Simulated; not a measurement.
Band-structure calculation of NbC2

The run: band-structure calculation of NbC2 (R-3m, 3 atoms in the cell). Method and program: DFT PBE, scalar-relativistic, plane waves, PAW, no spin polarisation.

The structure was made by a generator, so it may or may not be a known phase.

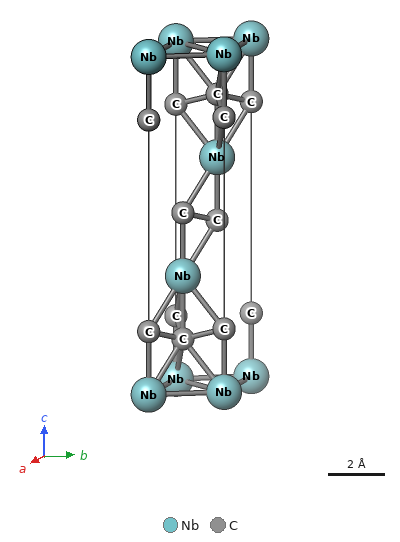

The input geometry (ball-and-stick view of the cell 3 times as large as that of the calculation, set on its symmetry axes, seen slightly off an axis). An atom can appear more than once, as a periodic image. Near neighbours in the periodic cell (some may lie outside the picture): Nb has 8 C at 2.32 to 2.41 Å and 6 Nb at 2.74 Å; C has 3 C at 1.66 Å and 4 Nb at 2.32 to 2.41 Å.

**The input**
```yaml
crystal:
  lattice:
    - [1.3693069948, 0.7905697621, 4.1403233491]
    - [-1.3693069948, 0.7905697621, 4.1403233491]
    - [0.0, -1.5811395241, 4.1403233492]
  atoms:
    - { symbol: Nb, position: [0.0, 0.0, 0.0] }
    - { symbol: C, position: [0.186668842, 0.186668842, 0.186668842] }
    - { symbol: C, position: [0.813331158, 0.813331158, 0.813331158] }
basis:
  ecutwfc: 420
kpoints:
  mp_grid: { grid: [18, 18, 18] }
  band_path:
    path:
      - [[0.0, 0.0, 0.0], [0.5, 0.5, 0.5], [0.80902693, 0.19097307, 0.5]]
      - [[0.5, -0.19097307, 0.19097307], [0.5, 0.0, 0.0], [0.0, 0.0, 0.0], [0.34548653, -0.34548653, 0.0]]
      - [[0.65451347, 0.0, 0.34548653], [0.5, 0.0, 0.5], [0.0, 0.0, 0.0]]
    npoints: 14
hamiltonian:
  xc: pbe
scf:
  occupations: { method: gaussian, width: 0.1 }
  n_extra_bands: 7
output:
  forces: true
  stress: true
  eigenvalues: true
  populations: true
  dos: { projected: true, de: 0.02, nscf_kmesh: { grid: [22, 22, 22] } }
  bader: true
  write_density: true
  write_potential: true
  elf: true
  volumetric_format: npy
```

Hardware: 1 thread of AMD EPYC (Zen 3), 189 GiB of memory available, shared host.

Command:
```bash
dft run input.yaml --threads 1 --pin off --max-ram 2560MiB --backend cpu --events-out ev --progress --plain --runs-dir out
```

**Output**
```
basis.fft_grid_basis auto: the FFT boxes are laid along the combinations [[1, -1, 0], [0, 1, 0], [0, -1, 1]] of the cell's own vectors, 2.739, 4.432 and 2.739 Å long. The dense box has 20×30×20 points. Along the cell's own vectors, as sized, it would have 30×30×30, 2.25 times as many. Of the 12 symmetry operations that the crystal satisfies within crystal.symmetry.tolerance (time reversal apart; of a slab, those that keep its plane) the dense box along the cell's own vectors carries 12, and the one as laid loses 8 of those. basis.fft_grid_basis: typed keeps the cell's own vectors: state it where this run's energies or levels are differenced outside the engine with another run's, or held beside a run that keeps those vectors. Those combinations have planes normal to reciprocal vector 3, as the cell's own vectors have. Each planar average written beside output.write_density, output.write_potential has a row for each plane of the box: 20. The volumetric files lie along those combinations, not along the cell's own vectors: a cube or XSF file states them, and fields.json those of NumPy files.
scf.n_extra_bands = 7 over 11 filled bands (N_el = 21.0): the run solves 18 bands
Engine: dft, x86_64-unknown-linux-gnu
Pseudopotentials: kind: paw
Pseudopotential: Nb, paw, valence charge 13, recommended cutoff 420 eV (normal), Nb.paw
Pseudopotential: C, paw, valence charge 4, recommended cutoff 420 eV (normal), C.paw
Functional definition: PBE
  parameter kappa = 0.804
  parameter beta = 0.06672455060314922
  exchange = pbe_x(kappa = kappa, mu = beta*pi^2/3)
  correlation = pbe_c(beta = beta)
Crystal: 3 atoms, lattice volume = 26.892 Å³
Basis set: ecut = 420 eV, 535 PW (Γ), FFT grids on a1−a2, a2, −a2+a3, exchange–correlation on 40×60×40 points (8 copies of the dense FFT grid, shifted against one another)
Bands: 18, of which v1, the nominal top of the filled ones, is band 11 counted from 1 (10 counted from 0)
Symmetry: 12 space group operations
Space group: R-3m (ITA 166), of the structure as read, at distance tolerance 3.0e-5 Å
k-points: 580 of 5832
Non-local potential: Nb, projectors of the file, l = 0: 3, l = 1: 2, l = 2: 2, l = 3: 1
Non-local potential: C, projectors of the file, l = 0: 2, l = 1: 2, l = 2: 1
PAW form: soft (Blöchl's): semilocal exchange-correlation on the pseudo side does not see the compensation charge
PAW one-centre angular grid: Nb, 590 points (default); XC on 64 Gauss nodes
PAW one-centre angular grid: C, 110 points (default); XC on 64 Gauss nodes
Initial density: superposition of atomic densities (neutral atoms: chi_scale 0, normalization atom), corrected by the library's trained network
Initial wavefunctions: pseudopotential atomic-orbital guess
Functional: x = pbe(κ = 0.804, μ = 0.2195149727645171), c = pbe(β = 0.06672455060314922)
SCF iter   1: F=—  HF=-5052.543667 eV  |F-HF|=—  |Δ(HF+E_count)|=         —  Δρ=8.76e-3  dr2=4.66e-2  ethr=1.77e-3  ⟨swp⟩=5.1  Hψ=53291  notcnv=0  defer=73
preconditioner: auto → none  [metal: Δε(μ)=0.002 eV  Ē_g=12.854 eV  σ=0.100 eV  W_gap=0.01  n_scr=2 (ndim 8)  ℏωp=25.8 eV  f_vac=0.000  D(μ)=1.12/eV (n_scr^D=8)  sad-step TF]
SCF iter   2: F=—  HF=-5052.541037 eV  |F-HF|=—  |Δ(HF+E_count)|=   2.63e-3  Δρ=6.76e-3  dr2=3.48e-2  ethr=2.22e-4  ⟨swp⟩=1.0  Hψ=15080  notcnv=0  defer=103
SCF iter   3: F=—  HF=-5052.533675 eV  |F-HF|=—  |Δ(HF+E_count)|=   7.36e-3  Δρ=1.93e-3  dr2=2.23e-3  ethr=1.65e-4  ⟨swp⟩=1.5  Hψ=9963  notcnv=0  defer=103
SCF iter   4: F=—  HF=-5052.532994 eV  |F-HF|=—  |Δ(HF+E_count)|=   6.81e-4  Δρ=4.54e-4  dr2=6.28e-5  ethr=1.06e-5  ⟨swp⟩=2.4  Hψ=12467  notcnv=0  defer=103
SCF iter   5: F=—  HF=-5052.532986 eV  |F-HF|=—  |Δ(HF+E_count)|=   7.59e-6  Δρ=6.27e-5  dr2=3.59e-7  ethr=2.99e-7  ⟨swp⟩=2.6  Hψ=14873  notcnv=0  defer=184
SCF iter   6: F=-5052.532987 eV  HF=-5052.532987 eV  |F-HF|=4.19e-9  |Δ(HF+E_count)|=   3.44e-7  Δρ=8.38e-6  dr2=6.03e-9  ethr=4.76e-10  ⟨swp⟩=12.0  Hψ=67975  notcnv=0
SCF 1 converged in 6 iterations: F = -5052.532987 eV  dr2 = 6.03e-9
  greatest PAW one-centre occupation: 0.998 electrons in one spin orbital (limit 2), on the Nb atom at site 0 (counted from 0), in its partial waves of l = 0
NSCF: frozen V_eff on 101 k-points
NSCF: frozen V_eff on 1024 k-points
SCF converged after 6 iterations
Free energy (F): -5052.532987 eV
Harris-Foulkes:  -5052.532987 eV  (|F-HF|=4.19e-9)
Internal energy: -5052.527480 eV  (E = F + TS)
E sigma→0 (E₀):  -5052.530233 eV
Entropy (-TS):   -0.005507 eV (-1.836 meV/atom)
Fermi energy:    19.650827 eV
--- Per-component energies (eV) ---
  E_band       = 7.733992
  E_kinetic    = 577.555730
  E_local      = -752.643075  (includes V_loc(G=0)·N_el)
  E_nonlocal   = 172.066613
  E_hartree    = 232.831312
  E_xc         = -273.354809
  E_vxc        = -334.631146  (∫ρ·V_xc dr)
  E_paw        = -3271.395460  (= ΣΔE_a)
  E_vpaw       = -120.277641  (= ΣTr[D̂ρ^β])
  E_aug_tail   = 0.000019  (compensation charges beyond the density's cutoff)
  E_ewald      = -1737.587809
  E_smearing   = -0.005507  (= −TS)
  E_closure    = -0.000000  (closes the sum)
  Σ components = -5052.532987   (vs F -5052.532987, Δ=0.00e0)
--- Forces (eV/Å), atoms counted from 1 ---
  atom   1  Nb    -0.00000000     0.00000000    -0.00000000
  atom   2  C      0.00000000    -0.00000000    -0.00042821
  atom   3  C      0.00000000     0.00000000     0.00042821
  max |Σ_I F_I| component: 2.31e-17 eV/Å
--- Stress (GPa, compression-positive) ---
        0.011050       0.000000       0.000000
        0.000000       0.011050       0.000000
        0.000000       0.000000       0.036000
  P = ⅓ Tr σ = 0.0194 GPa (0.194 kbar)
--- Band table (eV; the first three rows and the last of 580) ---
  k-point 0: bands = ["-36.0761", "-12.6411", "-11.0336", "-11.0336", "-0.3599", "11.4870", "13.5199", "14.5446", "14.5446", "19.2359", "19.2359", "21.6573", "22.3125", "22.7647", "22.7647", "23.1012", "23.1012", "26.8590"]
  k-point 1: bands = ["-36.0659", "-12.6303", "-11.0995", "-11.0477", "-0.2910", "11.4589", "13.6539", "14.2587", "14.4404", "19.0744", "19.3103", "21.6188", "22.4392", "22.8687", "22.9556", "23.0431", "23.1251", "26.7445"]
  k-point 2: bands = ["-36.0364", "-12.5991", "-11.2866", "-11.0879", "-0.0867", "11.3728", "13.5326", "14.0120", "14.1524", "18.6717", "19.5681", "21.4837", "22.2867", "22.8363", "22.9877", "23.6652", "23.6841", "26.4780"]
  k-point 579: bands = ["-36.0743", "-12.7677", "-11.0360", "-11.0360", "0.6417", "8.9341", "14.7990", "15.0789", "15.0789", "18.4857", "18.4857", "19.6515", "21.8496", "21.8496", "23.3128", "23.8842", "23.8842", "29.5126"]
--- Löwdin populations: 3 sites ---
  site symbol       q [e]
     0     Nb     12.6402
     1      C      4.1441
     2      C      4.1441
  spilling = 0.003412 (of n_electrons = 21.000000)
--- Bader charges: 3 sites ---
  site symbol  charge [e]  shift [e]
     0     Nb      0.9809     0.0015
     1      C     -0.4904     0.0008
     2      C     -0.4904     0.0008
  estimated error of the sums over rays = 6.0e-4 e
```

**File bader_charges.tsv**
```
# site	symbol	x_ang	y_ang	z_ang	partial_charge_e	electrons	volume_ang3	relative_density_drop	shared_charge_e	partial_wave_shift_e
# quadrature_error_electrons = 6.0e-4
0	Nb	0.0000	0.0000	0.0000	0.98086	40.01914	12.10	-	0.98086	0.00151
1	C	0.0000	0.0000	2.3186	-0.49044	6.49044	7.39	-	-0.49044	0.00076
2	C	0.0000	0.0000	10.1024	-0.49042	6.49042	7.39	-	-0.49042	0.00076
```

**File populations.tsv**
```
# site	symbol	l	j	q
# orbitals = lowdin
# n_electrons = 21.000000
# spilling = 0.003412
0	Nb	0_4S	-	1.890444
0	Nb	0_5S	-	0.475459
0	Nb	1_4P	-	5.970005
0	Nb	2_4D	-	4.304306
1	C	0_2S	-	1.052643
1	C	1_2P	-	3.091419
2	C	0_2S	-	1.052643
2	C	1_2P	-	3.091419
```

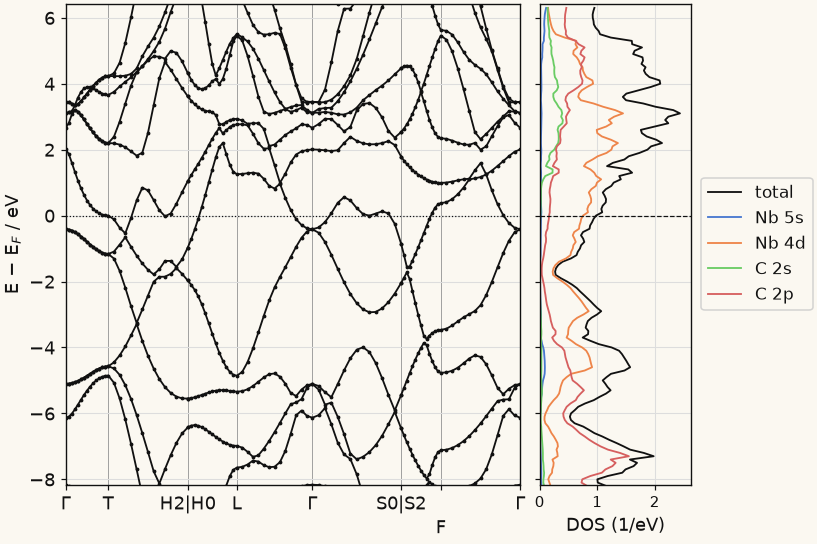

Band structure along Γ–T–H2|H0–L–Γ–S0|S2–F–Γ and density of states (projected on Löwdin-orthogonalised atomic shells), with energies from the Fermi level. Bands cross the Fermi level: a metal at this level of theory.

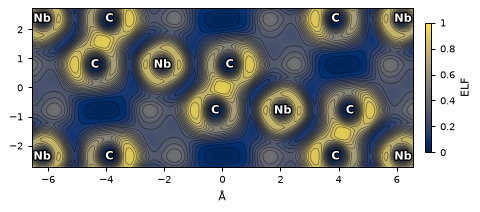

Electron localisation function on the (110) plane of the conventional cell. Atoms in the plane: Nb and C. C–C (1.66 Å): the ELF peaks at about 0.90 between the atoms, which marks localised, shared-pair bonding. Nb–C (2.32 Å): the ELF peaks at about 0.70 in the valence shell of C, 0.7 Å from its nucleus, and drops to about 0.15 between the two atoms (a polar contact without a shared pair, in a metal). Nb–C (2.41 Å): the ELF is about 0.15 at the midpoint (a polar contact without a shared pair, in a metal). The strong features right at Nb lie inside the PAW spheres (semicore, d or f shells) and say nothing about bonding. In a PAW calculation such maps are meaningful between the atoms, not at the nuclei.

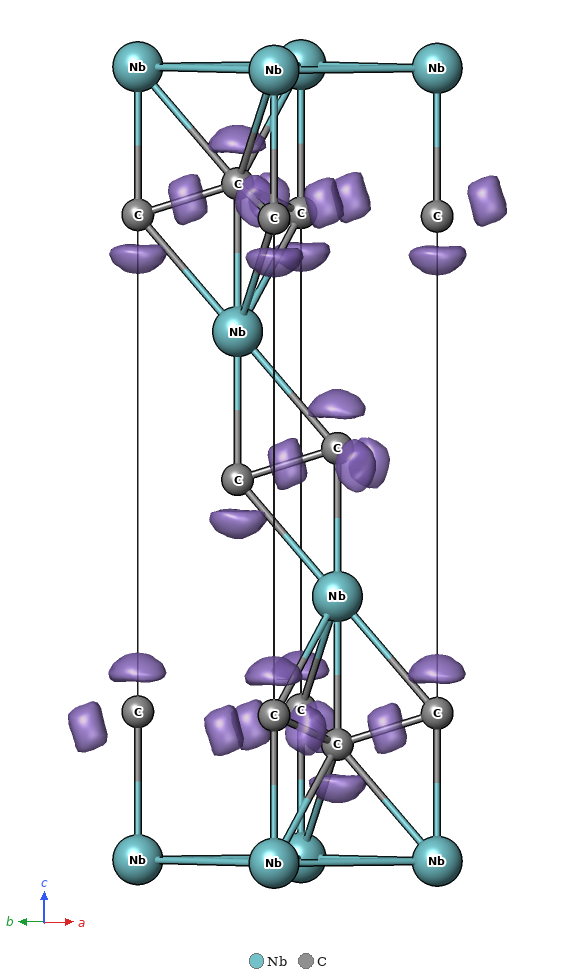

Isosurface of the ELF at 0.8 (purple), seen at an oblique angle. Only the valence region is drawn (cores and ρ < 0.01 e/Å³ removed). Sticks mark near contacts. The outline is the cell set on symmetry axes. Values along the shortest contacts: C–C (1.66 Å): the ELF peaks at about 0.90 between the atoms (a covalent bond). Nb–C (2.32 Å): the ELF peaks at about 0.70 in the valence shell of C, 0.7 Å from its nucleus, and drops to about 0.15 between the two atoms; no shared pair; the contact is polar.

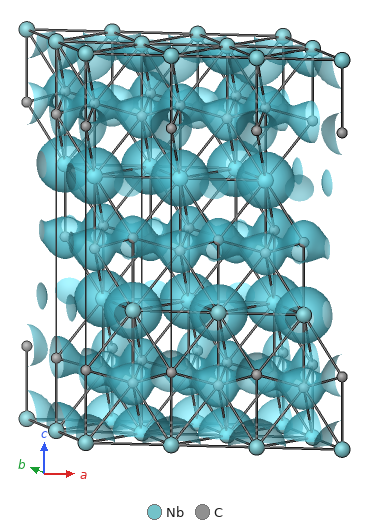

Isosurface of the valence charge density (pseudo) at 1 e/Å³ (cyan), seen slightly off an axis. Sticks mark near contacts. The outline is the cell set on symmetry axes. At this value the density is joined into sheets; it holds about 55 % of the electrons treated as valence (semicore included). It is pinched off along the Nb–C (2.32 Å), Nb–Nb (2.74 Å) and Nb–C (2.41 Å) contacts. On the grid the lowest density along these lines, outside the cores, is 1.2 e/Å³ (C–C, 1.66 Å), 0.43 e/Å³ (Nb–C, 2.32 Å), 0.37 e/Å³ (Nb–Nb, 2.74 Å) and 0.38 e/Å³ (Nb–C, 2.41 Å).

**Results in brief**

- outcome: converged
- space group (tolerance 0.01 Å): R-3m (166)
- electrons treated: 21
- free energy: −5052.5330 eV
- Fermi energy: 19.651 eV
- gap on the k-point mesh: none (metallic)
- pressure: 0.02 GPa
- largest force (length of the vector): under 0.001 eV/Å
- wall time: 2.1 min
- peak memory: 0.6 GiB
